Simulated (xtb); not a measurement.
**Geometry relaxation, with input and output: BSiH₃O₂ (part 3 of 3)**

BSiH₃O₂; GFN2-xTB (xtb 6.7.1). 

Geometry of the input (Å):
```
B  -1.0605  -0.0134  -0.3945
O  -0.8156  0.1653  0.9267
Si 0.8570  0.0116  0.3035
O  0.1126  -0.1181  -1.0996
H  -2.1369  -0.0428  -0.8666
H  1.3672  -1.3167  0.7869
H  1.5911  1.1836  0.3823
```

Output, continued
```
 projected vibrational frequencies (cm⁻¹)
eigval :       -0.00    -0.00     0.00     0.00     0.00     0.00
eigval :      274.31   466.57   507.04   601.37   605.07   671.62
eigval :      745.87   762.64   880.68   890.67  1101.17  1114.55
eigval :     2396.99  2406.06  2735.72
           -------------------------------------------------
          |                Property Printout                |
           -------------------------------------------------

    * Orbital Energies and Occupations

         #    Occupation            Energy/Eh            Energy/eV
      -------------------------------------------------------------
         1        2.0000           -0.7999774             -21.7685
         2        2.0000           -0.6699299             -18.2297
         3        2.0000           -0.6288676             -17.1124
         4        2.0000           -0.5526370             -15.0380
         5        2.0000           -0.5362493             -14.5921
         6        2.0000           -0.5207517             -14.1704
         7        2.0000           -0.5092699             -13.8579
         8        2.0000           -0.4589570             -12.4889
         9        2.0000           -0.4520933             -12.3021
        10        2.0000           -0.4466462             -12.1539
        11        2.0000           -0.4378560             -11.9147 (HOMO)
        12                         -0.2237624              -6.0889 (LUMO)
        13                         -0.2048137              -5.5733
        14                         -0.1933933              -5.2625
        15                         -0.0859724              -2.3394
        16                         -0.0636005              -1.7307
        17                         -0.0197314              -0.5369
        18                          0.2602181               7.0809
        19                          0.2628137               7.1515
        20                          0.4405486              11.9879
        21                          0.5247360              14.2788
        22                          0.6347529              17.2725
       ...                                ...                  ...
        24                          0.7564637              20.5844
      -------------------------------------------------------------
                  HL-Gap            0.2140935 Eh            5.8258 eV
             Fermi-level           -0.3308092 Eh           -9.0018 eV

     #   Z          covCN         q      C6AA      α(0)
     1   5 B        3.386     0.446    15.099     6.477
     2   8 O        1.555    -0.465    22.227     6.361
     3  14 Si       4.250     0.642    93.284    18.468
     4   8 O        1.555    -0.465    22.226     6.361
     5   1 H        0.942    -0.077     4.810     3.429
     6   1 H        0.922    -0.041     3.870     3.076
     7   1 H        0.922    -0.041     3.872     3.077

 Mol. C6AA /au·bohr⁶  :        827.109906
 Mol. C8AA /au·bohr⁸  :      28181.784284
 Mol. α(0) /au        :         47.249146

Wiberg/Mayer (AO) data.
largest (>0.10) Wiberg bond orders for each atom

 ---------------------------------------------------------------------------
     #   Z sym  total        # sym  WBO       # sym  WBO       # sym  WBO
 ---------------------------------------------------------------------------
     1   5 B    3.294 --     4 O    1.137     2 O    1.137     5 H    0.963
     2   8 O    2.256 --     1 B    1.137     3 Si   0.962
     3  14 Si   3.753 --     2 O    0.962     4 O    0.962     6 H    0.884
                             7 H    0.884
     4   8 O    2.256 --     1 B    1.137     3 Si   0.962
     5   1 H    0.994 --     1 B    0.963
     6   1 H    0.998 --     3 Si   0.884
     7   1 H    0.998 --     3 Si   0.884
 ---------------------------------------------------------------------------

Topologies differ in total number of bonds
Writing topology from bond orders to xtbtopo.mol

molecular dipole:
                 x           y           z       tot (Debye)
 q only:        0.764      -0.009       0.307
   full:        0.692      -0.008       0.279       1.897
molecular quadrupole (traceless):
                xx          xy          yy          xz          yz          zz
 q only:        2.600       0.237       0.654       2.830      -0.793      -3.254
  q+dip:        1.118       0.499       3.236       2.634      -1.320      -4.354
   full:        1.799       0.398       2.186       2.788      -1.123      -3.984

           -------------------------------------------------
          |                Geometry Summary                 |
           -------------------------------------------------

      molecular mass/u    :       73.9191589
   center of mass at/Å    :        0.0296368      -0.0189957       0.0222879
  moments of inertia/u·Å² :        0.4175882E+02   0.5723451E+02   0.9258213E+02
rotational constants/cm⁻¹ :        0.4036903E+00   0.2945361E+00   0.1820830E+00

 * 7 selected distances
Molecule has the following symmetry elements: (C2) 2*(sigma)
It seems to be the C2v point group

     #   Z          #   Z                                           value/Å
     1   5 B        2   8 O                                       1.3825595
     2   8 O        3  14 Si                                      1.6811833
     1   5 B        4   8 O                                       1.3824767
     3  14 Si       4   8 O                                       1.6813075 (max)
     1   5 B        5   1 H                                       1.1590884 (min)
     3  14 Si       6   1 H                                       1.4465441
     3  14 Si       7   1 H                                       1.4470821

 * 4 distinct bonds (by element types)

   Z      Z             #   av. dist./Å        max./Å        min./Å
   1 H    5 B           1     1.1590884     1.1590884     1.1590884
   5 B    8 O           2     1.3825181     1.3825595     1.3824767
   1 H   14 Si          2     1.4468131     1.4470821     1.4465441
   8 O   14 Si          2     1.6812454     1.6813075     1.6811833

           -------------------------------------------------
          |               Frequency Printout                |
           -------------------------------------------------
 projected vibrational frequencies (cm⁻¹)
eigval :       -0.00    -0.00     0.00     0.00     0.00     0.00
eigval :      274.31   466.57   507.04   601.37   605.07   671.62
eigval :      745.87   762.64   880.68   890.67  1101.17  1114.55
eigval :     2396.99  2406.06  2735.72
 reduced masses (amu)
   1: 16.43   2: 16.08   3: 16.36   4: 16.92   5: 20.24   6: 18.16   7:  8.08   8:  2.16
   9: 15.40  10:  6.95  11: 18.47  12:  6.31  13:  5.88  14:  2.65  15: 17.54  16:  4.63
  17: 11.15  18: 12.71  19:  2.23  20:  1.52  21:  1.88
 IR intensities (km·mol⁻¹)
   1:  0.81   2:  1.16   3:  0.16   4:  0.39   5:  0.99   6:  0.77   7:  5.20   8:  0.00
   9: 69.32  10:150.35  11: 37.06  12:  4.64  13:131.81  14:199.34  15:193.38  16: 16.79
  17:472.11  18: 69.40  19:381.44  20:125.71  21:129.05
 Raman intensities (Ä⁴*amu⁻¹)
   1:  0.00   2:  0.00   3:  0.00   4:  0.00   5:  0.00   6:  0.00   7:  0.00   8:  0.00
   9:  0.00  10:  0.00  11:  0.00  12:  0.00  13:  0.00  14:  0.00  15:  0.00  16:  0.00
  17:  0.00  18:  0.00  19:  0.00  20:  0.00  21:  0.00
 output can be read by thermo (or use thermo option).
 writing <g98.out> molden fake output.
 recommended (thermochemical) frequency scaling factor: 1.0
           -------------------------------------------------
          |             Thermodynamic Functions             |
           -------------------------------------------------

c2v symmetry found (for desy threshold:  0.10E+00) used in thermo

          ...................................................
          :                      SETUP                      :
          :.................................................:
          :  # frequencies                          15      :
          :  # imaginary freq.                       0      :
          :  linear?                             false      :
          :  only rotor calc.                    false      :
          :  symmetry                              c2v      :
          :  rotational number                       2      :
          :  scaling factor                  1.0000000      :
          :  rotor cutoff                   50.0000000 cm⁻¹ :
          :  imag. cutoff                  -20.0000000 cm⁻¹ :
          :.................................................:

    mode    ω/cm⁻¹     T·S(HO)/kcal·mol⁻¹    T·S(FR)/kcal·mol⁻¹   T·S(vib)
   ------------------------------------------------------------------------
       1    274.31    -0.46777 ( 99.89%)    -0.55200 (  0.11%)    -0.46787
   ------------------------------------------------------------------------

   temp. (K)  partition function   enthalpy   heat capacity  entropy
                                   cal/mol     cal/K/mol   cal/K/mol   J/K/mol
 298.15  VIB   2.13                 1073.868     10.264      5.101
         ROT  0.180E+05              888.752      2.981     22.449
         INT  0.382E+05             1962.620     13.245     27.549
         TR   0.615E+27             1481.254      4.968     38.800
         TOT                        3443.8739    18.2129    66.3489   277.6037

       T/K    H(0)-H(T)+PV         H(T)/Eh          T*S/Eh         G(T)/Eh
   ------------------------------------------------------------------------
    298.15    0.548816E-02    0.423041E-01    0.315245E-01    0.107796E-01
   ------------------------------------------------------------------------

         :::::::::::::::::::::::::::::::::::::::::::::::::::::
         ::                  THERMODYNAMIC                  ::
         :::::::::::::::::::::::::::::::::::::::::::::::::::::
         :: total free energy         -12.753441774477 Eh   ::
         ::.................................................::
         :: total energy              -12.764221358510 Eh   ::
         :: zero point energy           0.036815911607 Eh   ::
         :: G(RRHO) w/o ZPVE           -0.026036327574 Eh   ::
         :: G(RRHO) contrib.            0.010779584033 Eh   ::
         :::::::::::::::::::::::::::::::::::::::::::::::::::::

optimized geometry written to: xtbopt.xyz

           -------------------------------------------------
          | TOTAL ENERGY              -12.764221358510 Eh   |
          | TOTAL ENTHALPY            -12.721917284564 Eh   |
          | TOTAL FREE ENERGY         -12.753441774477 Eh   |
          | GRADIENT NORM               0.000302510271 Eh/α |
          | HOMO-LUMO GAP               5.825781324983 eV   |
           -------------------------------------------------

------------------------------------------------------------------------
------------------------------------------------------------------------
 total:
 *  cpu-time:     0 d,  0 h,  0 min,  0.389 sec
 * ratio c/w:     0.880 speedup
 SCF:
 *  cpu-time:     0 d,  0 h,  0 min,  0.010 sec
 * ratio c/w:     0.403 speedup
 ANC optimizer:
 *  cpu-time:     0 d,  0 h,  0 min,  0.078 sec
 * ratio c/w:     0.774 speedup
 analytical hessian:
 *  cpu-time:     0 d,  0 h,  0 min,  0.280 sec
 * ratio c/w:     0.979 speedup
```

File vibspectrum
```
$vibrational spectrum
#  mode     symmetry     wave number   IR intensity    selection rules
#                         cm**(-1)      (km*mol⁻¹)        IR
     1                      -0.00         0.00000          -
     2                      -0.00         0.00000          -
     3                       0.00         0.00000          -
     4                       0.00         0.00000          -
     5                       0.00         0.00000          -
     6                       0.00         0.00000          -
     7        a            274.31         5.19645         YES
     8        a            466.57         0.00175         NO
     9        a            507.04        69.31691         YES
    10        a            601.37       150.34722         YES
    11        a            605.07        37.06457         YES
    12        a            671.62         4.63558         YES
    13        a            745.87       131.81395         YES
    14        a            762.64       199.33925         YES
    15        a            880.68       193.38343         YES
    16        a            890.67        16.79337         YES
    17        a           1101.17       472.11079         YES
    18        a           1114.55        69.40086         YES
    19        a           2396.99       381.44269         YES
    20        a           2406.06       125.71034         YES
    21        a           2735.72       129.05010         YES
$end
```

File xtbopt.xyz
```
7
 energy: -12.764221358509 gnorm: 0.000302513581 xtb: 6.7.1
B           -1.10982614513598       -0.00665557570666       -0.43612377857183
O           -0.73296269907963        0.15738030134851        0.88392800958916
Si           0.85133301909069       -0.02800652144120        0.35287658045226
O            0.07287242926659       -0.18733654670321       -1.12881417245958
H           -2.18516925227117        0.00440130975940       -0.86855949946943
H            1.42340970955337       -1.28047024925576        0.79621870020945
H            1.59517239080738        1.21025779552843        0.43919468519235
```

Standard error
```
normal termination of xtb
```

Trajectory as extended XYZ (Å, eV, eV/Å), 10 frames, from step=0 to step=9
```
7
Properties=species:S:1:pos:R:3 step=0 energy=-347.02711
B    -1.0605   -0.0134   -0.3945
O    -0.8156    0.1653    0.9267
Si    0.8570    0.0116    0.3035
O     0.1126   -0.1181   -1.0996
H    -2.1369   -0.0428   -0.8666
H     1.3672   -1.3167    0.7869
H     1.5911    1.1836    0.3823
7
Properties=species:S:1:pos:R:3 step=1 energy=-347.22845
B    -1.0860   -0.0022   -0.4050
O    -0.7810    0.1559    0.9078
Si    0.8659   -0.0129    0.3013
O     0.0959   -0.1383   -1.1162
H    -2.1590   -0.0439   -0.8643
H     1.3648   -1.2925    0.7964
H     1.6142    1.2035    0.4187
7
Properties=species:S:1:pos:R:3 step=2 energy=-347.30887
B    -1.1152   -0.0090   -0.4147
O    -0.7449    0.1594    0.8853
Si    0.8680   -0.0344    0.3130
O     0.0800   -0.1692   -1.1265
H    -2.1812   -0.0146   -0.8702
H     1.3986   -1.2732    0.8025
H     1.6095    1.2105    0.4493
7
Properties=species:S:1:pos:R:3 step=3 energy=-347.32143
B    -1.1233    0.0019   -0.4216
O    -0.7347    0.1578    0.8789
Si    0.8634   -0.0356    0.3232
O     0.0750   -0.1827   -1.1294
H    -2.1893   -0.0060   -0.8727
H     1.4207   -1.2770    0.8069
H     1.6031    1.2112    0.4534
7
Properties=species:S:1:pos:R:3 step=4 energy=-347.32619
B    -1.1230   -0.0083   -0.4238
O    -0.7316    0.1558    0.8784
Si    0.8589   -0.0332    0.3330
O     0.0737   -0.1922   -1.1294
H    -2.1898    0.0127   -0.8751
H     1.4323   -1.2770    0.8057
H     1.5943    1.2118    0.4500
7
Properties=species:S:1:pos:R:3 step=5 energy=-347.32972
B    -1.1170   -0.0056   -0.4279
O    -0.7301    0.1568    0.8804
Si    0.8548   -0.0283    0.3431
O     0.0741   -0.1932   -1.1298
H    -2.1865    0.0093   -0.8724
H     1.4284   -1.2785    0.7997
H     1.5912    1.2092    0.4456
7
Properties=species:S:1:pos:R:3 step=6 energy=-347.33141
B    -1.1110   -0.0077   -0.4310
O    -0.7309    0.1585    0.8828
Si    0.8527   -0.0260    0.3486
O     0.0741   -0.1900   -1.1299
H    -2.1837    0.0059   -0.8696
H     1.4223   -1.2800    0.7959
H     1.5913    1.2090    0.4419
7
Properties=species:S:1:pos:R:3 step=7 energy=-347.33200
B    -1.1087   -0.0068   -0.4339
O    -0.7320    0.1594    0.8838
Si    0.8516   -0.0263    0.3517
O     0.0736   -0.1874   -1.1296
H    -2.1834    0.0021   -0.8681
H     1.4200   -1.2809    0.7944
H     1.5938    1.2095    0.4404
7
Properties=species:S:1:pos:R:3 step=8 energy=-347.33214
B    -1.1090   -0.0067   -0.4354
O    -0.7327    0.1587    0.8840
Si    0.8513   -0.0272    0.3527
O     0.0731   -0.1870   -1.1292
H    -2.1843    0.0026   -0.8681
H     1.4213   -1.2808    0.7950
H     1.5951    1.2101    0.4397
7
Properties=species:S:1:pos:R:3 step=9 energy=-347.33216
B    -1.1098   -0.0067   -0.4361
O    -0.7330    0.1574    0.8839
Si    0.8513   -0.0280    0.3529
O     0.0729   -0.1873   -1.1288
H    -2.1852    0.0044   -0.8686
H     1.4234   -1.2805    0.7962
H     1.5952    1.2103    0.4392
```

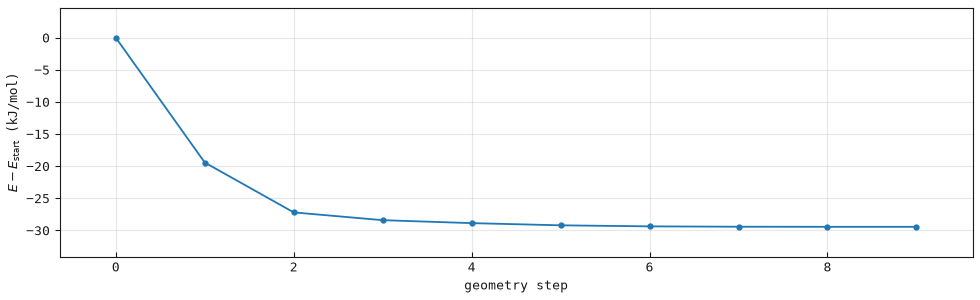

Figure 1. Progress of the relaxation, step by step (steps are counted from 0).

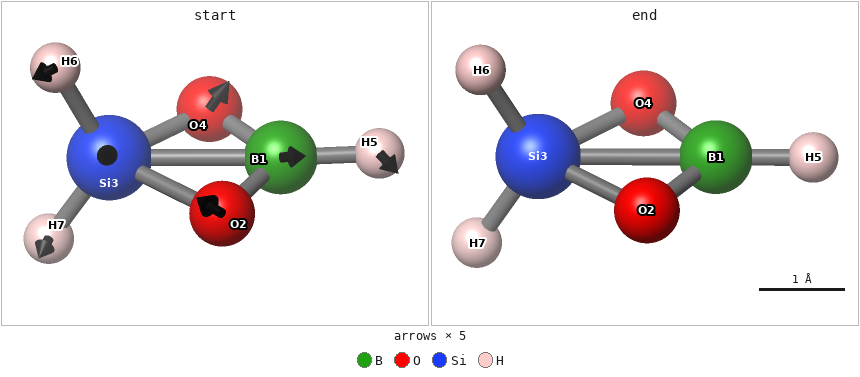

Figure 2. Before (left) and after (right) the relaxation, at one scale (ball-and-stick view, seen at a tilt). The black arrows give the displacements, magnified 5 times. Over 9 geometry steps the energy falls by 29.4 kJ/mol. The atom that moves furthest after the best rigid fit is O2 (0.093 Å). Largest moves by element: O 0.093 Å, H 0.068 Å, B 0.065 Å, Si 0.063 Å. Among the contacts that change: O2–Si3 1.791 → 1.681 Å, Si3–O4 1.594 → 1.681 Å, B1–Si3 2.041 → 2.114 Å, Si3–H7 1.385 → 1.447 Å. Among the angles that change: B1–O2–Si3 79.5° → 86.7°, O2–B1–Si3 59.7° → 52.6°, O2–B1–O4 110.9° → 105.1°. (Atoms are counted from 1 in the order of the input.)

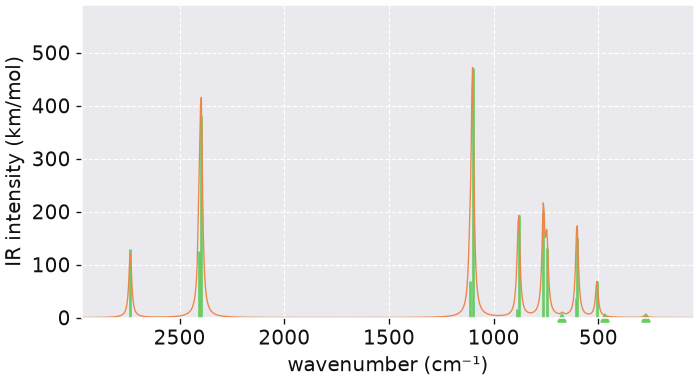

Figure 3. Harmonic infrared spectrum, unscaled: sticks (degenerate modes added up, dark ones marked on the axis) with a Lorentzian envelope of 16 cm⁻¹ full width, scaled to the tallest stick. 15 modes from 274 to 2736 cm⁻¹, none imaginary. The strongest line is at 1101 cm⁻¹ (472 km/mol). All modes, in cm⁻¹ (km/mol): 274 (5.2), 467 (0.0), 507 (69), 601 (150), 605 (37), 672 (4.6), 746 (132), 763 (199), 881 (193), 891 (16.8), 1101 (472), 1115 (69), 2397 (381), 2406 (126), 2736 (129).

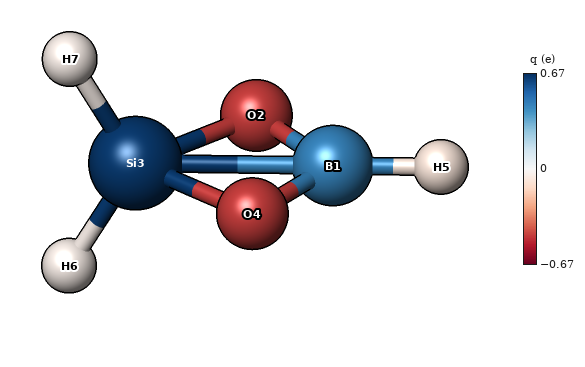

Figure 4. Mulliken charges, as the colour of each atom (ball-and-stick view, seen at a tilt; atoms are numbered from 1 in the order of the input). By element: B +0.45, O −0.47, Si +0.64 and H −0.08 to −0.04 e.

Key numbers

```csv
quantity,value
outcome,converged
electrons treated,22
total energy,−12.764221 hartree
dispersion energy,−0.003284 hartree
basis functions,25
HOMO,−11.91 eV
LUMO,−6.09 eV
zero-point energy,0.036816 hartree
dipole moment,1.90 D
"wavenumbers, lowest and highest",274 and 2736 cm⁻¹
wall time,0.55 s
peak memory,0.071 GiB
```

Settings noted for this run: method = gfn2-xtb; task = optfreq; opt_level = normal; x = {}; partner = base.

Hardware used: one thread of Intel Xeon at 2.5 GHz (Skylake/Cascade Lake). The host was shared with other jobs.
